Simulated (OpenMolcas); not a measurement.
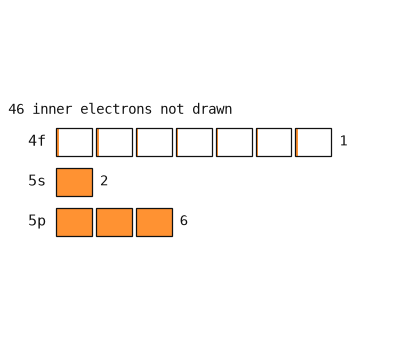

*The outer shells of the leading configuration of the lowest level: a box for each of the 2l + 1 orbitals, shaded by the share of the shell that is filled, with the electron count at the right.*

# Multiconfigurational calculation for Ce³⁺ complex

System: Ce³⁺ with 6 ligands (F; octahedron, 2.32 Å), neutralised by 6 outer point charges of +0.5 e, whose field is part of the energies.
Method: state-averaged CASSCF, active space 1 electron in the shell 4f, basis ANO-RCC-VDZP on the metal and ANO-RCC-VDZP on the ligands, DKH2 scalar Hamiltonian, spin-orbit coupling by RASSI with atomic mean-field integrals (OpenMolcas).

### Input file
```
&GATEWAY
Coord
7

Ce 0.0 0.0 0.0
F 2.320000 0.000000 0.000000
F 0.000000 2.320000 0.000000
F -2.320000 0.000000 0.000000
F 0.000000 -2.320000 0.000000
F 0.000000 0.000000 2.320000
F 0.000000 0.000000 -2.320000
Basis=Ce.ANO-RCC-VDZP,F.ANO-RCC-VDZP
Group=XYZ
NoMove
AngMom=0.0 0.0 0.0
AMFI
RICD
XField
3 Angstrom 0
4.920000 0.000000 0.000000 0.500000
0.000000 4.920000 0.000000 0.500000
0.000000 0.000000 4.920000 0.500000
&SEWARD
&RASSCF
FileOrb=start.orb
Symmetry=2
Spin=2
nActEl=1 0 0
Inactive=30 27
Ras2=0 7
CIRoot=7 7 1
SDav=7
CIMx=300
Iter=150 100
PrWF=0.3
OrbListing=Nothing
MaxOrb=0
LevShft=1.0
>>> COPY $Project.JobIph JOB001
&RASSI
NrOfJobIphs=1 7
1 2 3 4 5 6 7
IphNames
JOB001
EJob
SpinOrbit
DIPRint=1.0
SOCoupling=1000.0
Subsets=2
Property=9
'ANGMOM' 1 'ANGMOM' 2 'ANGMOM' 3 'MLTPL  1' 1 'MLTPL  1' 2 'MLTPL  1' 3
'AMFI' 1 'AMFI' 2 'AMFI' 3
SOProperty=3
'ANGMOM' 1 'ANGMOM' 2 'ANGMOM' 3
```

The file start.orb holds starting orbitals from an earlier step. A driver script formed the levels outside the program, from RASSI's spin-orbit matrix and the active-space energies, averaged over the components of each term or state.

Hardware: 1 thread of Arm Neoverse V1, 24 GiB of memory available, shared host.

Run as:
```bash
OMP_NUM_THREADS=1 MOLCAS_MEM=2457 MOLCAS_PROJECT=a pymolcas a.inp > a.log  # once for each step of the input, in one work folder
```

### The program's output (extracts)
```
--- SEWARD ---
Basis set label: CE.ANO-RCC...7S6P4D2F1G.

      Electronic valence basis set:
      ------------------
      Associated Effective Charge  58.000000 au
      Associated Actual Charge     58.000000 au
      Nuclear Model: Point charge

      Shell  nPrim  nBasis  Cartesian Spherical Contaminant
         s      25       7        X
         p      22       6        X
         d      15       4                 X
         f      11       2                 X
         g       4       1                 X
                  Relativistic Douglas-Kroll-Hess integrals:
                    - DKH order of Hamiltonian: 2
                    - DKH order of Properties : 0
                  Atomic mean-field integrals
--- RASSCF ---
Wave function specifications:
      -----------------------------

      Number of closed shell electrons         114
      Number of electrons in active shells       1
      Max number of holes in RAS1 space          0
      Max nr of electrons in RAS3 space          0
      Number of inactive orbitals               57
      Number of active orbitals                  7
      Number of secondary orbitals              88
      Spin quantum number                      0.5
      State symmetry                             2
Orbital specifications:
      -----------------------

      Symmetry species                           1   2
                                                ag  au
      Frozen orbitals                            0   0
      Inactive orbitals                         30  27
      Active orbitals                            0   7
      RAS1 orbitals                              0   0
      RAS2 orbitals                              0   7
      RAS3 orbitals                              0   0
      Secondary orbitals                        48  40
      Deleted orbitals                           0   0
      Number of basis functions                 78  74
      Number of CSFs                             7
      Number of root(s) required                 7
      Iter CI   SX   CI       RASSCF       Energy    max ROT     max BLB   max BLB  Level Ln srch  Step   QN
          iter iter root      energy       change     param      element    value   shift minimum  type update
 Nr of preliminary CI iterations:   1
      Total energies have been shifted. Add                -9000.00 au
        1   1    9    0  -451.08588082    0.00E+00  -5.61E-02   26  68 2 -3.33E-01*  0.92   0.00    SX    NO
        2   1    9    0  -451.83313915   -7.47E-01*  2.98E-02   30  33 1  1.19E-01*  1.02   0.00    SX    NO
        3   1    9    0  -451.89177568   -5.86E-02*  1.51E-02   30  33 1  6.08E-02*  1.06   0.00    SX    NO
        4   1    8    0  -451.90468062   -1.29E-02* -9.00E-03   30  33 1  3.65E-02*  1.07   0.00    SX    NO
        5   1    8    0  -451.90912803   -4.45E-03* -1.25E-02   30  33 1  2.18E-02*  1.08   2.50    LS   YES
        6   1    8    0  -451.91164992   -2.52E-03* -1.68E-03   27  70 1 -5.26E-03*  1.09   1.08    QN   YES
        7   1    7    0  -451.91188459   -2.35E-04* -1.43E-03   15  42 2 -3.29E-03*  1.09   1.86    LS   YES
        8   1    7    0  -451.91194874   -6.41E-05*  8.28E-04   30  33 1 -2.24E-03*  1.09   1.01    QN   YES
        9   1    7    0  -451.91197877   -3.00E-05*  4.76E-04   15  42 2 -1.09E-03*  1.09   1.58    LS   YES
       10   1    7    0  -451.91198341   -4.64E-06* -3.79E-04   24  66 2  1.14E-03*  1.09   1.00    QN   YES
       11   1    6    0  -451.91198995   -6.53E-06* -4.32E-04   24  66 2  5.68E-04*  1.09   2.14    LS   YES
       12   1    6    0  -451.91199254   -2.59E-06*  7.95E-05    9  47 2  2.47E-04*  1.09   1.00    QN   YES
       13   1    6    0  -451.91199307   -5.29E-07*  7.50E-05   10  45 2  1.10E-04*  1.09   1.95    LS   YES
       14   1    5    0  -451.91199323   -1.54E-07* -1.51E-05    9  47 2 -1.30E-04*  1.09   0.95    QN   YES
       15   1    5    0  -451.91199327   -4.07E-08* -1.54E-05   12  31 2 -3.50E-05   1.09   1.82    QN   YES
       16   1    4    0  -451.91199328   -1.55E-08* -5.62E-06   23  66 2  1.68E-05   1.09   1.11    QN   YES
       17   1    4    0  -451.91199328   -2.08E-09   3.77E-06    9  47 2  9.33E-06   1.09   1.19    QN   YES
      Convergence after 17 iterations
       18   1    4    0  -451.91199329   -6.49E-10   3.77E-06   10  42 2 -3.50E-06   1.09   1.19    QN   YES
      Natural orbitals and occupation numbers for root  1
      sym 2:  -0.000000   1.000000   0.000000   0.000000   0.000000   0.000000   0.000000
      Natural orbitals and occupation numbers for root  2
      sym 2:   0.000000  -0.000000   0.000000  -0.000000  -0.000000   1.000000   0.000000
      Natural orbitals and occupation numbers for root  3
      sym 2:   0.000000   0.000000   0.000000  -0.000000  -0.000000  -0.000000   1.000000
::    RASSCF root number  1 Total energy:  -9451.91671896
::    RASSCF root number  2 Total energy:  -9451.91385363
::    RASSCF root number  3 Total energy:  -9451.91385363
::    RASSCF root number  4 Total energy:  -9451.91385363
::    RASSCF root number  5 Total energy:  -9451.90855771
::    RASSCF root number  6 Total energy:  -9451.90855771
::    RASSCF root number  7 Total energy:  -9451.90855771
--- RASSI ---
SPIN-FREE ENERGIES:
  (Shifted by EMIN (a.u.) =      -9451.9167189569)

 SF State       Relative EMIN(au)   Rel lowest level(eV)    D:o, cm**(-1)

     1             0.0000000000        0.0000000000              0.0000
     2             0.0028653243        0.0779694450            628.8660
     3             0.0028653243        0.0779694450            628.8660
     4             0.0028653243        0.0779694450            628.8660
     5             0.0081612424        0.2220787205           1791.1857
     6             0.0081612424        0.2220787205           1791.1857
     7             0.0081612424        0.2220787205           1791.1857
     Dipole printing threshold changed to   1.00000000E+00
Eigenvalues of complex Hamiltonian:
   -----------------------------------
  (Shifted by EMIN (a.u.) =      -9451.9167189569)

 SO State       Relative EMIN(au)   Rel lowest level(eV)    D:o, cm**(-1)

     1            -0.0047014036        0.0000000000              0.0000
     2            -0.0047014036        0.0000000000              0.0000
     3            -0.0005579602        0.1127488397            909.3807
     4            -0.0005579602        0.1127488384            909.3807
     5            -0.0005579602        0.1127488397            909.3807
     6            -0.0005579602        0.1127488384            909.3807
     7             0.0060267566        0.2919281104           2354.5590
     8             0.0060267566        0.2919281104           2354.5590
     9             0.0100721634        0.4020092396           3242.4232
    10             0.0100721635        0.4020092412           3242.4232
    11             0.0100721634        0.4020092396           3242.4232
    12             0.0100721635        0.4020092412           3242.4232
    13             0.0127259406        0.4742221959           3824.8600
    14             0.0127259406        0.4742221959           3824.8600
Weights of the five most important spin-orbit-free states for each spin-orbit state.

 SO State  Total energy (au)           Spin-free states, spin, and weights
 -------------------------------------------------------------------------------------------------------
    1        -0.004701       1 0.5  0.5618    2 0.5  0.1461    4 0.5  0.1461    3 0.5  0.1461    6 0.5  0.0000
    2        -0.004701       1 0.5  0.5618    2 0.5  0.1461    4 0.5  0.1461    3 0.5  0.1461    6 0.5  0.0000
    3        -0.000558       2 0.5  0.3516    7 0.5  0.2374    4 0.5  0.1968    6 0.5  0.1459    3 0.5  0.0571
    4        -0.000558       3 0.5  0.3466    5 0.5  0.2519    4 0.5  0.2069    6 0.5  0.1170    2 0.5  0.0521
    5        -0.000558       2 0.5  0.3516    7 0.5  0.2374    4 0.5  0.1968    6 0.5  0.1460    3 0.5  0.0571
    6        -0.000558       3 0.5  0.3466    5 0.5  0.2519    4 0.5  0.2068    6 0.5  0.1170    2 0.5  0.0521
    7         0.006027       1 0.5  0.4382    3 0.5  0.1873    4 0.5  0.1873    2 0.5  0.1873    6 0.5  0.0000
    8         0.006027       1 0.5  0.4382    3 0.5  0.1873    4 0.5  0.1873    2 0.5  0.1873    6 0.5  0.0000
    9         0.010072       7 0.5  0.3757    2 0.5  0.2263    6 0.5  0.2038    4 0.5  0.1359    3 0.5  0.0322
   10         0.010072       5 0.5  0.3771    3 0.5  0.2309    6 0.5  0.2009    4 0.5  0.1267    2 0.5  0.0368
   11         0.010072       7 0.5  0.3761    2 0.5  0.2262    6 0.5  0.2028    4 0.5  0.1362    3 0.5  0.0321
   12         0.010072       5 0.5  0.3776    3 0.5  0.2307    6 0.5  0.1999    4 0.5  0.1271    2 0.5  0.0366
```

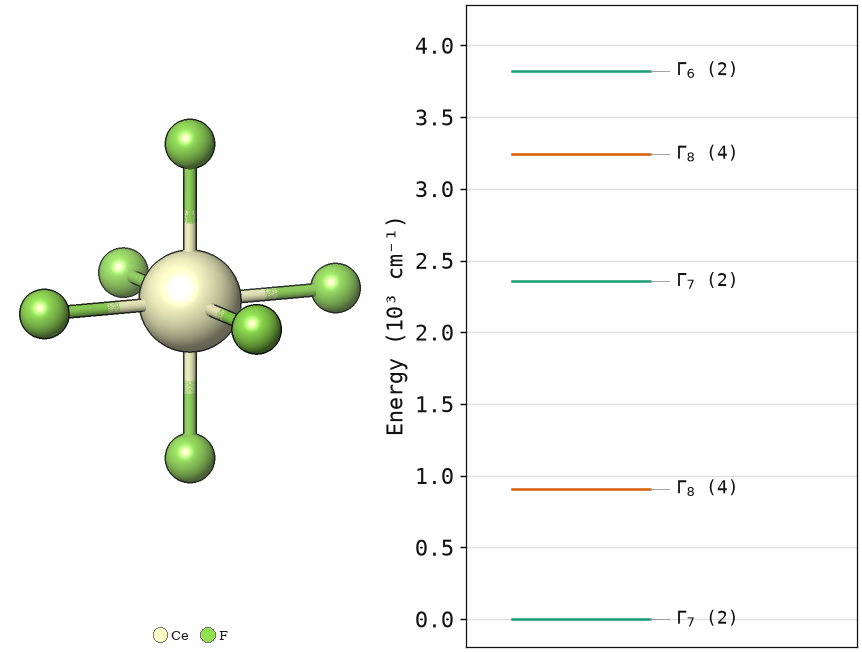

*Ce³⁺ (4f) with 6 ligands, F⁻, at 2.32 Å (arrangement: octahedron, Oh), neutralised by outer point charges of +0.5 e, and its levels. Labels give the representation in O, Td, D4 or D3 as the site allows (double group for half-integer spin) where it could be assigned and, in brackets, the degeneracy; spin-free states, where drawn, share the zero of the spin-orbit levels.*

The ground level is Γ₇, a Kramers doublet, 100 % from states of spin multiplicity 2, effective J = 2.54, with |mJ| = 3/2 the largest share (82 %). Its principal g values are 1.16, 1.16 and 1.16, isotropic. The next level lies at 909 cm⁻¹ (Γ₈). The lowest J multiplet spreads over 909 cm⁻¹. The active orbitals hold 99 to 100 % metal character (Löwdin), and the Mulliken charge of the metal is +2.32.

### Key numbers

- outcome: converged
- energy of the lowest spin-free term: −9451.91672 hartree
- energy of the lowest spin-orbit level: −9451.92142 hartree
- largest spread among components of a term: 0.0 cm⁻¹
- wall time: 15 s
- peak memory: 0.6 GiB

### Remarks

To bear in mind: distances are set from ionic radii, not optimised.
